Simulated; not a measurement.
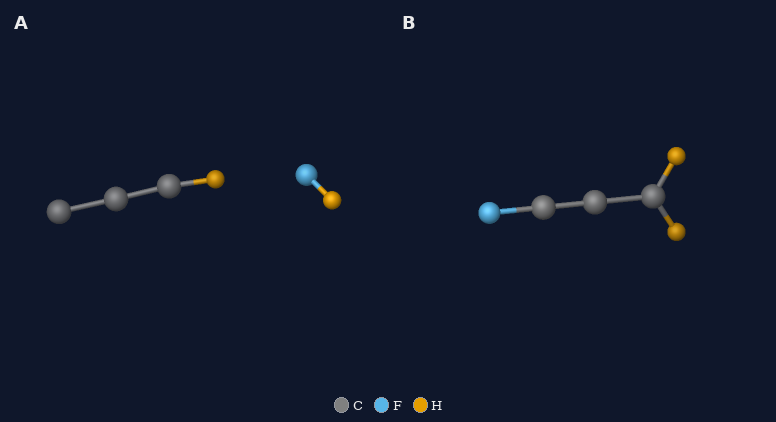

2 stationary structures of one formula. Charge 0, doublet. Geometries: PBE0-D4/def2-TZVP. Electronic energies: UHF-CCSD(T) (frozen core)/def2-TZVPP, without zero-point energy. No frequency run is at hand to confirm each as a minimum.

Question: Rank them by energy, lowest first.

Answer: B is lowest; A lies 50.3 kcal/mol above it.

Give E(B) − E(A) in kcal/mol at these levels too: PBE0-D4/def2-TZVP; ωB97M-V/def2-TZVPP; r2SCAN-D4/def2-TZVPP; PBE-D4/def2-TZVPP; UHF-CCSD(T) (frozen core)/def2-TZVPP; PBE0-D4/def2-TZVPP; B3LYP-D4/def2-TZVPP.

```tsv
level	E(B) − E(A) (kcal/mol)
PBE0-D4/def2-TZVP	−61.7
ωB97M-V/def2-TZVPP	−54.4
r2SCAN-D4/def2-TZVPP	−59.0
PBE-D4/def2-TZVPP	−59.4
UHF-CCSD(T) (frozen core)/def2-TZVPP	−50.3
PBE0-D4/def2-TZVPP	−60.6
B3LYP-D4/def2-TZVPP	−53.7
```

The determinant isn't a pure spin state (⟨S²⟩ up to 1.12).

Run times: 14 timed runs behind this (inputs of 6 atoms) needed 1.8 s to 3.5 min of wall time each (median 12 s), on 2 threads of Arm Neoverse V1. The hosts were shared, and the program was a development build.
